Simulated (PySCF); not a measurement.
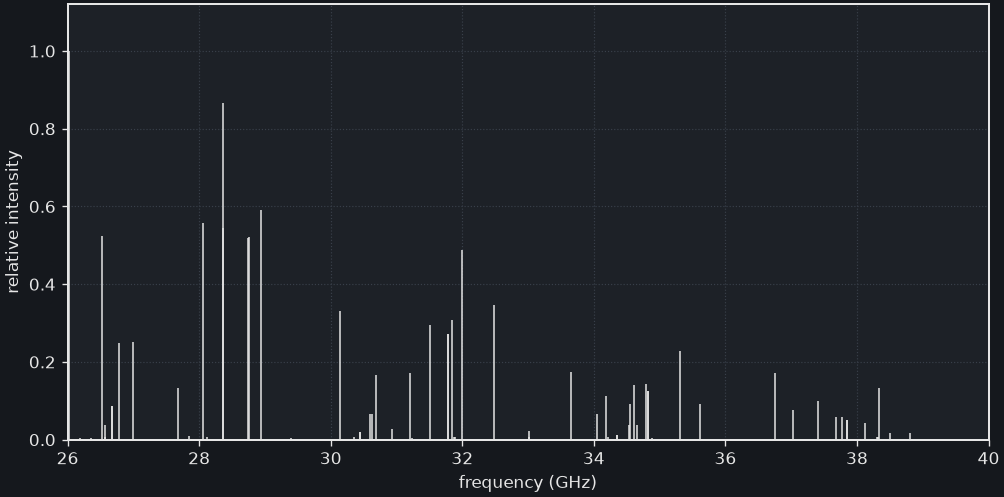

Simulated rotational absorption lines between 26 and 40 GHz at 1.5 K: rigid rotor with the equilibrium constants and dipole of one optimised conformer (PBE0-D3(BJ)/def2-SVP, PySCF), commonest isotopes; no centrifugal distortion, hyperfine structure, internal rotation or nuclear-spin weights; lines within 1 MHz of each other are summed.

Which molecule gives this spectrum?
A. C₂H₆OSi, SMILES C[SiH2]C=O
B. C₂H₅BF₂ (ethylidifluoroborane), SMILES CCB(F)F
C. C₄H₈OSi, SMILES C=C1C[C@@H]1O[SiH3]
D. C₃H₅GaO₂, SMILES C1=C[O][GaH2-][O+]=C1, singlet

Answer. Option D. Rotational constants A, B, C = 4.453, 2.220, 1.517 GHz, |μa|, |μb|, |μc| = 2.95, 0.00, 0.00 D.

Note: coarse grid, loose stop and no frequency check, small forces are noise and the end may be a saddle.

Run times: 4 timed runs behind this (PBE0-D3(BJ)/def2-SVP geometry optimisation; inputs of 10 to 14 atoms) took 13 to 87 s of wall time each, on one thread of Arm Neoverse V1. The hosts were shared with other jobs, which can slow a run.
